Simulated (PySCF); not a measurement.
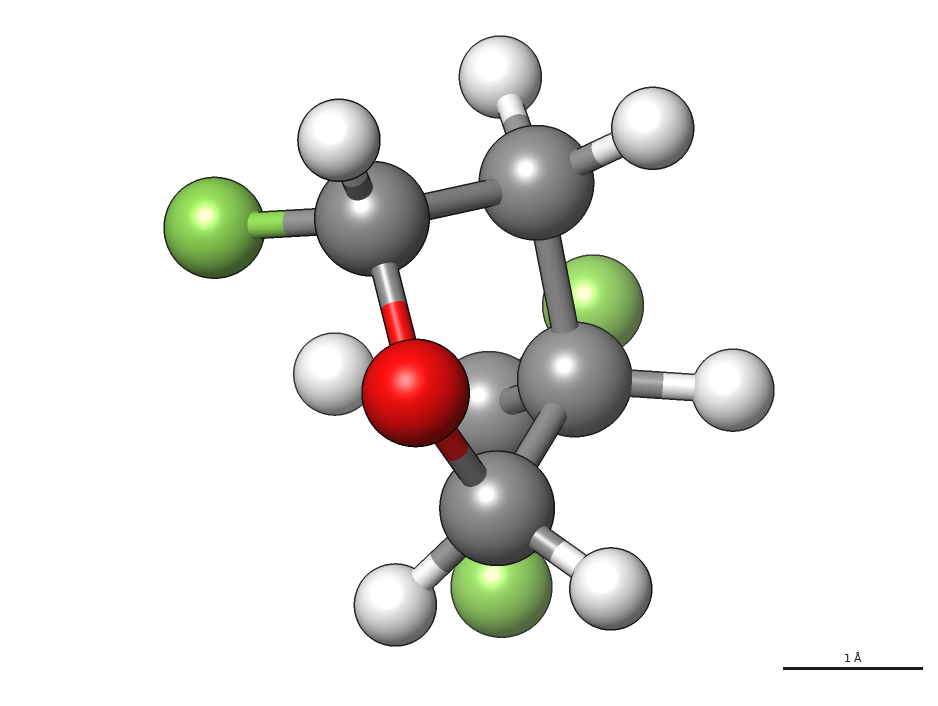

Rendered structure (ball-and-stick style). Every bond is drawn as one stick, whatever its order. Colours: fluorine green, carbon grey, oxygen red, hydrogen white.

Geometry: a frame of a GFN2-xTB molecular-dynamics simulation, not a minimum.

Describe the molecule.

It has 16 atoms: 5 carbon, 7 hydrogen, 3 fluorine and 1 oxygen (C5H7F3O). Its SMILES string is `FC(F)[C@@H]1CO[C@H](F)C1`. Independent rings (smallest set): 1 of 5 members. Among its groups: ether, C–F bond. Coordination, clear cases only: 4 C tetrahedral; 1 O bent.

Run time: the PBE0/pcSseg-1 NMR shielding run behind this (16 atoms in its input) took 77 s of wall time on one thread of Intel Xeon at 2.5 GHz, with a peak memory of 0.87 GiB. The host was shared with other jobs.
